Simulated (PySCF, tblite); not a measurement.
# C4H11N: protonation, NMR shifts, part 2 of 3

tblite 0.8.0 and PySCF 2.14.0. Atoms count from 0.

## 7. Optimising the geometry with GFN2-xTB

This step treats C₄H₁₂N+, `CC[NH2+]CC`.

What the job is given:

```
{"job": {"kind": "relax", "xc": "GFN2-xTB", "basis": "xTB"}, "charge": 1, "multiplicity": 1}
C      2.391900    -0.288900     0.353500
C      0.890400    -0.512100     0.070100
N      0.206200     0.722300    -0.027400
C     -1.209600     0.654600    -0.416400
C     -2.138300    -0.046100     0.618100
H      2.514100     0.237000     1.309900
H      2.930900    -1.225600     0.398900
H      2.825000     0.351700    -0.428100
H      0.505400    -1.203400     0.878200
H      0.773300    -1.071600    -0.853500
H      0.292900     1.279000     0.810200
H     -1.580900     1.656400    -0.589400
H     -1.278800     0.117700    -1.349500
H     -3.167900    -0.044600     0.236200
H     -2.127400     0.496400     1.578500
H     -1.854200    -1.087900     0.807000
H      0.649800     1.398700    -0.684100
```

Output:

```text
step      E/eV     max force
  0    -467.27137    3.017
  1    -467.45136    0.879
  2    -467.49095    0.514
  3    -467.51426    0.382
  4    -467.52708    0.295
  5    -467.53718    0.262
  6    -467.54080    0.189
  7    -467.54300    0.109
  8    -467.54456    0.118
  9    -467.54564    0.078
 10    -467.54634    0.082
 11    -467.54713    0.086
 12    -467.54819    0.113
 13    -467.54930    0.096
 14    -467.55014    0.069
 15    -467.55067    0.050
 16    -467.55102    0.045
 17    -467.55130    0.037
 18    -467.55154    0.041
 19    -467.55175    0.041
 20    -467.55195    0.040
 21    -467.55214    0.037
 22    -467.55229    0.025
 23    -467.55245    0.029
 24    -467.55260    0.029
 25    -467.55272    0.027
 26    -467.55281    0.020
 27    -467.55289    0.020
 28    -467.55297    0.023
 29    -467.55305    0.024
 30    -467.55311    0.021
 31    -467.55315    0.019
 32    -467.55318    0.018
 33    -467.55321    0.021
 34    -467.55325    0.018
 35    -467.55328    0.013
 36    -467.55330    0.017
 37    -467.55333    0.020
 38    -467.55337    0.017
 39    -467.55340    0.017
 40    -467.55343    0.016
 41    -467.55346    0.016
 42    -467.55349    0.020
 43    -467.55352    0.019
 44    -467.55355    0.011
 45    -467.55356    0.012
 46    -467.55358    0.012
 47    -467.55359    0.012
 48    -467.55361    0.009
```

Along the way: (not every step is listed)

| step | energy from step 0 (eV) | largest force (eV/Å) |
| --- | --- | --- |
| 0 | 0.0000 | 3.0170 |
| 1 | -0.1800 | 0.8790 |
| 2 | -0.2196 | 0.5144 |
| 3 | -0.2429 | 0.3820 |
| 4 | -0.2557 | 0.2951 |
| 5 | -0.2658 | 0.2618 |
| 6 | -0.2694 | 0.1895 |
| 7 | -0.2716 | 0.1094 |
| 8 | -0.2732 | 0.1183 |
| 11 | -0.2758 | 0.0864 |
| 14 | -0.2788 | 0.0693 |
| 17 | -0.2799 | 0.0374 |
| 20 | -0.2806 | 0.0403 |
| 23 | -0.2811 | 0.0291 |
| 26 | -0.2814 | 0.0198 |
| 29 | -0.2817 | 0.0242 |
| 32 | -0.2818 | 0.0178 |
| 35 | -0.2819 | 0.0131 |
| 38 | -0.2820 | 0.0172 |
| 41 | -0.2821 | 0.0161 |
| 43 | -0.2822 | 0.0190 |
| 44 | -0.2822 | 0.0110 |
| 45 | -0.2822 | 0.0119 |
| 46 | -0.2822 | 0.0119 |
| 47 | -0.2822 | 0.0124 |
| 48 | -0.2822 | 0.0091 |

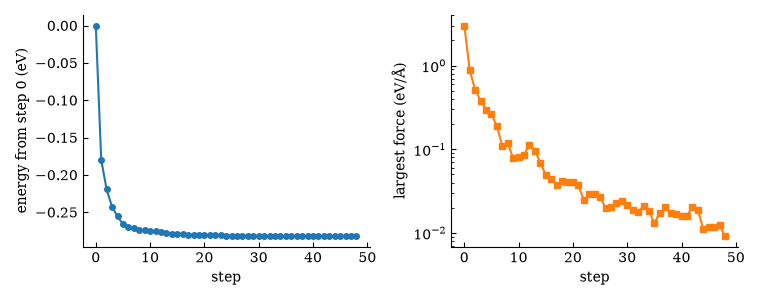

Energy and force, step by step.

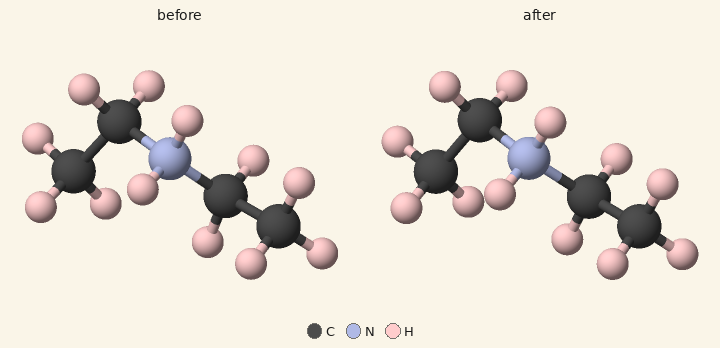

The geometry before (left) and after (right).

Distances of close pairs at the start and the end, largest changes first:

| bond | before (Å) | after (Å) | change (Å) |
| --- | --- | --- | --- |
| C1–N2 | 1.415 | 1.491 | +0.077 |
| C1–H8 | 1.131 | 1.090 | -0.041 |
| C3–C4 | 1.557 | 1.517 | -0.040 |
| C0–C1 | 1.544 | 1.517 | -0.027 |
| N2–C3 | 1.470 | 1.494 | +0.024 |
| N2–H10 | 1.009 | 1.029 | +0.019 |
| C4–H14 | 1.103 | 1.088 | -0.016 |
| N2–H16 | 1.042 | 1.028 | -0.014 |

The final coordinates are the input of the step that follows.

## 8. Infrared spectrum with GFN2-xTB

What the job is given:

```
{"job": {"kind": "ir", "xc": "GFN2-xTB", "basis": "xTB"}, "charge": 1, "multiplicity": 1}
C      2.386003    -0.272535     0.359432
C      0.920473    -0.531136     0.063654
N      0.171211     0.755722    -0.016033
C     -1.255661     0.639658    -0.443097
C     -2.107304    -0.026272     0.620926
H      2.517523     0.238737     1.310100
H      2.912674    -1.220422     0.419441
H      2.853235     0.315304    -0.427441
H      0.476331    -1.143745     0.848168
H      0.808119    -1.046810    -0.891606
H      0.202088     1.207469     0.907519
H     -1.629863     1.646345    -0.639639
H     -1.285369     0.070252    -1.373605
H     -3.146943     0.001414     0.308133
H     -2.034370     0.499115     1.570298
H     -1.838971    -1.068150     0.766334
H      0.673471     1.368547    -0.670387
```

Output:

```text
mode    cm-1     km/mol
  1      62.4      0.77
  2     109.0      4.83
  3     216.5      1.12
  4     237.8      0.58
  5     284.8      4.91
  6     333.8      4.80
  7     464.8      3.98
  8     788.3     39.13
  9     818.7     13.12
 10     861.3      1.71
 11     874.3      3.99
 12     944.2      2.44
 13    1002.8      6.23
 14    1041.0     20.69
 15    1067.5     42.54
 16    1076.5      1.84
 17    1142.3      7.82
 18    1169.8      9.75
 19    1208.6      0.20
 20    1235.3     13.75
 21    1256.9      4.75
 22    1286.2     53.90
 23    1322.5      2.19
 24    1328.7     53.50
 25    1419.2     29.46
 26    1421.9     21.51
 27    1449.9     28.99
 28    1457.0     40.87
 29    1458.8      1.15
 30    1474.9      3.64
 31    1476.7     24.30
 32    1483.6     22.19
 33    1486.1     21.52
 34    3004.2      1.63
 35    3012.9      1.71
 36    3014.8      2.57
 37    3027.0      0.99
 38    3050.9     10.42
 39    3051.3      8.15
 40    3054.1     15.38
 41    3070.6      7.80
 42    3078.0      0.06
 43    3079.4      1.79
 44    3205.1     26.40
 45    3215.8     29.80
ZPE 419.447  H(298)-E 440.525  G(298)-E 340.329 kJ/mol  S 336.06 J/(mol K)
```

Which atoms move in the most intense modes:

| cm⁻¹ | km/mol | atoms |
| --- | --- | --- |
| 788 | 39.1 | H10 19 %, H16 18 %, H8 13 %, H9 10 % |
| 1068 | 42.5 | C3 34 %, N2 16 %, C4 15 % |
| 1286 | 53.9 | H9 18 %, H10 16 %, N2 13 %, H12 13 % |
| 1329 | 53.5 | H9 21 %, H8 19 %, H10 16 %, H16 16 % |
| 1419 | 29.5 | H13 30 %, H14 25 %, H15 21 %, C4 17 % |
| 1450 | 29.0 | H11 28 %, H12 28 %, H16 11 %, H10 10 % |
| 1457 | 40.9 | H10 24 %, H16 23 %, H12 16 %, H11 15 % |
| 3216 | 29.8 | H16 94 % |

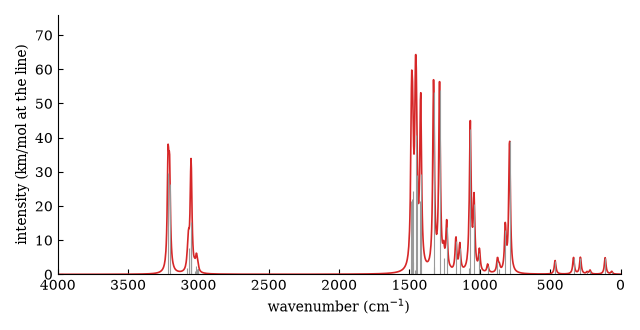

The infrared spectrum from these modes, unscaled. Lines are broadened to a width of 14 cm⁻¹ (Lorentzian).

## 9. Relaxing the molecule at PBE0-D3(BJ)/def2-SVP

This step treats C₄H₁₂N+, `CC[NH2+]CC`.

Settings changed since step 8:

```diff
@@ -1,2 +1,2 @@
-{"job": {"kind": "ir", "xc": "GFN2-xTB", "basis": "xTB"}, "charge": 1, "multiplicity": 1}
+{"job": {"xc": "PBE0", "basis": "def2-SVP", "d3": "d3bj", "grid": 1, "kind": "geom"}, "charge": 1, "multiplicity": 1}
 C      2.386003    -0.272535     0.359432
```

Output:

```text
step   0  E = -213.76369834  max force = 0.015513
step   1  E = -213.76542582  max force = 0.003817
step   2  E = -213.76546754  max force = 0.000297
step   3  E = -213.76546238  max force = 0.000137
step   4  E = -213.76546691  max force = 0.000057
optimisation converged
```

Wall time 28 s (1 thread of Arm Neoverse V1, shared host); peak memory 0.57 GiB.

Step by step:

| step | energy from step 0 (eV) | largest force component (eV/Å) |
| --- | --- | --- |
| 0 | 0.0000 | 0.7977 |
| 1 | -0.0470 | 0.1963 |
| 2 | -0.0481 | 0.0153 |
| 3 | -0.0480 | 0.0070 |
| 4 | -0.0481 | 0.0029 |

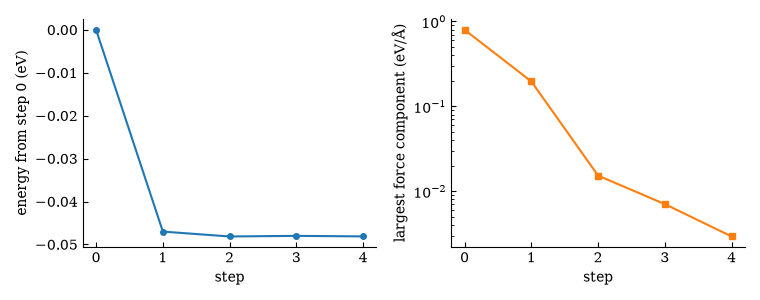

Energy and force, step by step.

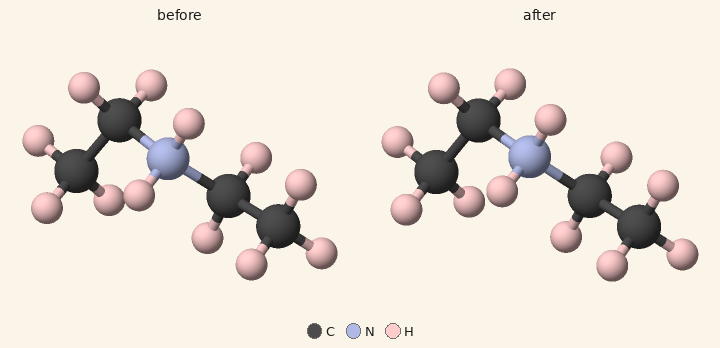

The geometry before (left) and after (right).

Close pairs (by a distance rule), those that changed most:

| bond | before (Å) | after (Å) | change (Å) |
| --- | --- | --- | --- |
| C4–H14 | 1.088 | 1.101 | +0.014 |
| C0–H5 | 1.087 | 1.101 | +0.014 |
| C0–H7 | 1.088 | 1.101 | +0.013 |
| C4–H15 | 1.086 | 1.099 | +0.013 |
| C4–H13 | 1.086 | 1.099 | +0.013 |
| C0–H6 | 1.086 | 1.099 | +0.013 |
| N2–C3 | 1.494 | 1.503 | +0.009 |
| C3–H12 | 1.091 | 1.100 | +0.008 |

The final coordinates are the input of the step that follows.

| at the end point | value |
| --- | --- |
| point group (found at 0.08 Å tolerance) | C1 |
| rotational constants (GHz, main isotopes) | 11.892, 2.346, 2.172 |

## 10. Harmonic vibrations (C4H12N+): PBE0-D3(BJ)/def2-SVP

What the job is given:

```
{"job": {"xc": "PBE0", "basis": "def2-SVP", "d3": "d3bj", "grid": 2, "kind": "hessian"}, "charge": 1, "multiplicity": 1}
C      2.390648    -0.286403     0.367423
C      0.933683    -0.535378     0.058667
N      0.174560     0.751997    -0.057170
C     -1.277651     0.640916    -0.426914
C     -2.104835    -0.024079     0.646947
H      2.527382     0.226970     1.331733
H      2.913204    -1.250630     0.435380
H      2.887663     0.298483    -0.422125
H      0.442509    -1.124877     0.844104
H      0.794787    -1.061434    -0.897104
H      0.255677     1.263516     0.831854
H     -1.621315     1.667859    -0.618409
H     -1.312650     0.091560    -1.378998
H     -3.160116     0.003875     0.341198
H     -2.033344     0.506292     1.609522
H     -1.841148    -1.080107     0.797891
H      0.649523     1.345079    -0.749311
```

Output:

```text
coarse grid: 12848 points
cycle   1  E = -213.7005445565  dE =  4.741e-01  |g| = 3.743e-01  |ddm| = 3.702e+00
cycle   2  E = -213.6959670156  dE =  4.578e-03  |g| = 4.313e-01  |ddm| = 8.886e-01
cycle   3  E = -213.7391346116  dE = -4.317e-02  |g| = 4.829e-02  |ddm| = 3.670e-01
cycle   4  E = -213.7395218424  dE = -3.872e-04  |g| = 1.998e-02  |ddm| = 4.930e-02
cycle   5  E = -213.7396085535  dE = -8.671e-05  |g| = 3.995e-03  |ddm| = 1.738e-02
cycle   6  E = -213.7396124749  dE = -3.921e-06  |g| = 5.032e-04  |ddm| = 4.517e-03
final grid: 120288 points
cycle   7  E = -213.7655129539  dE = -3.736e-05  |g| = 7.810e-03  |ddm| = 2.662e-02
cycle   8  E = -213.7655107980  dE =  2.156e-06  |g| = 8.408e-03  |ddm| = 1.416e-02
cycle   9  E = -213.7655290421  dE = -1.824e-05  |g| = 3.719e-04  |ddm| = 7.372e-03
cycle  10  E = -213.7655290651  dE = -2.299e-08  |g| = 1.955e-04  |ddm| = 4.583e-04
cycle  11  E = -213.7655290729  dE = -7.845e-09  |g| = 3.011e-05  |ddm| = 1.497e-04
cycle  12  E = -213.7655290731  dE = -1.905e-10  |g| = 6.863e-06  |ddm| = 3.252e-05
cycle  13  E = -213.7655290731  dE = -1.012e-11  |g| = 1.454e-06  |ddm| = 7.590e-06
converged SCF energy = -213.7655290731

mode    cm-1
  1      71.6
  2     124.9
  3     224.8
  4     257.0
  5     297.4
  6     342.8
  7     481.0
  8     777.0
  9     797.3
 10     844.3
 11     871.3
 12     920.5
 13    1040.3
 14    1050.1
 15    1074.4
 16    1088.0
 17    1176.1
 18    1206.9
 19    1270.2
 20    1313.9
 21    1371.0
 22    1375.8
 23    1401.2
 24    1416.5
 25    1422.1
 26    1442.2
 27    1464.5
 28    1468.8
 29    1470.6
 30    1471.3
 31    1480.4
 32    1490.2
 33    1625.1
 34    3066.2
 35    3072.5
 36    3106.7
 37    3114.3
 38    3159.4
 39    3164.1
 40    3178.4
 41    3183.1
 42    3186.1
 43    3191.4
 44    3440.0
 45    3495.4
ZPE 433.568  H(298)-E 454.259  G(298)-E 354.842 kJ/mol  S 333.45 J/(mol K)
```

Run time: 6.6 min. Hardware: 1 thread of Arm Neoverse V1, shared host; peak memory 1.9 GiB.

Zero-point energy 433.57 kJ/mol (xTB gave 419.45).

## 11. Single point (C4H12N+): wB97X-D3(BJ)/def2-TZVP

Geometry: PBE0-D3(BJ)/def2-SVP.

Settings changed since step 10:

```diff
@@ -1,2 +1,2 @@
-{"job": {"xc": "PBE0", "basis": "def2-SVP", "d3": "d3bj", "grid": 2, "kind": "hessian"}, "charge": 1, "multiplicity": 1}
+{"job": {"kind": "sp", "xc": "wB97X", "basis": "def2-TZVP", "d3": "d3bj", "grid": 2}, "charge": 1, "multiplicity": 1}
 C      2.390648    -0.286403     0.367423
```

Output:

```text
coarse grid: 12848 points
cycle   1  E = -214.3362979747  dE =  7.900e-01  |g| = 4.138e-01  |ddm| = 2.553e+00
cycle   2  E = -214.3645516724  dE = -2.825e-02  |g| = 3.368e-01  |ddm| = 5.713e-01
cycle   3  E = -214.3872530286  dE = -2.270e-02  |g| = 4.565e-02  |ddm| = 1.763e-01
cycle   4  E = -214.3876811237  dE = -4.281e-04  |g| = 1.529e-02  |ddm| = 6.418e-02
cycle   5  E = -214.3877332439  dE = -5.212e-05  |g| = 3.800e-03  |ddm| = 1.670e-02
cycle   6  E = -214.3877366746  dE = -3.431e-06  |g| = 6.281e-04  |ddm| = 5.829e-03
final grid: 120288 points
cycle   7  E = -214.3687773431  dE = -6.037e-05  |g| = 3.096e-03  |ddm| = 3.192e-02
cycle   8  E = -214.3687789676  dE = -1.624e-06  |g| = 1.738e-03  |ddm| = 4.249e-03
cycle   9  E = -214.3687796437  dE = -6.761e-07  |g| = 2.610e-04  |ddm| = 1.238e-03
cycle  10  E = -214.3687796660  dE = -2.234e-08  |g| = 4.034e-05  |ddm| = 4.516e-04
cycle  11  E = -214.3687796667  dE = -6.183e-10  |g| = 1.529e-05  |ddm| = 8.052e-05
converged SCF energy = -214.3687796667
```

It took 13 s on 1 thread of Arm Neoverse V1, shared host; peak memory 0.74 GiB.

## 12. Single point (C₄H₁₁N): wB97X-D3(BJ)/def2-TZVP in dimethylsulfoxide

Geometry: PBE0-D3(BJ)/def2-SVP.

What the job is given:

```
{"job": {"kind": "sp", "xc": "wB97X", "basis": "def2-TZVP", "d3": "d3bj", "grid": 2, "solvent": "dimethylsulfoxide"}, "charge": 0, "multiplicity": 1}
C      2.375616    -0.282822     0.358802
C      0.901159    -0.520777     0.093158
N      0.188719     0.729884    -0.030639
C     -1.207096     0.639942    -0.395844
C     -2.135122    -0.042223     0.606748
H      2.525055     0.238741     1.318689
H      2.930506    -1.231418     0.409904
H      2.813592     0.342672    -0.433103
H      0.496370    -1.196562     0.879441
H      0.782656    -1.068939    -0.858813
H      0.299793     1.282960     0.817105
H     -1.572485     1.663071    -0.589267
H     -1.267673     0.115330    -1.366129
H     -3.175290    -0.042656     0.245123
H     -2.119921     0.479491     1.577949
H     -1.847869    -1.089782     0.786032
```

Output:

```text
final grid: 114920 points
cycle   1  E = -213.9934449611  dE = -5.050e-04  |g| = 1.250e-02  |ddm| = 1.271e-01
cycle   2  E = -213.9934980753  dE = -5.311e-05  |g| = 8.552e-03  |ddm| = 4.534e-02
cycle   3  E = -213.9935147876  dE = -1.671e-05  |g| = 2.461e-03  |ddm| = 9.966e-03
cycle   4  E = -213.9935183415  dE = -3.554e-06  |g| = 7.791e-04  |ddm| = 1.235e-02
cycle   5  E = -213.9935187376  dE = -3.962e-07  |g| = 2.056e-04  |ddm| = 4.650e-03
cycle   6  E = -213.9935187584  dE = -2.078e-08  |g| = 6.527e-05  |ddm| = 7.694e-04
cycle   7  E = -213.9935187624  dE = -3.975e-09  |g| = 1.263e-05  |ddm| = 5.035e-04
converged SCF energy = -213.9935187624
```

Wall time 12 s (1 thread of Arm Neoverse V1, shared host); peak memory 0.87 GiB.

(Continued in part 3 of 3.)
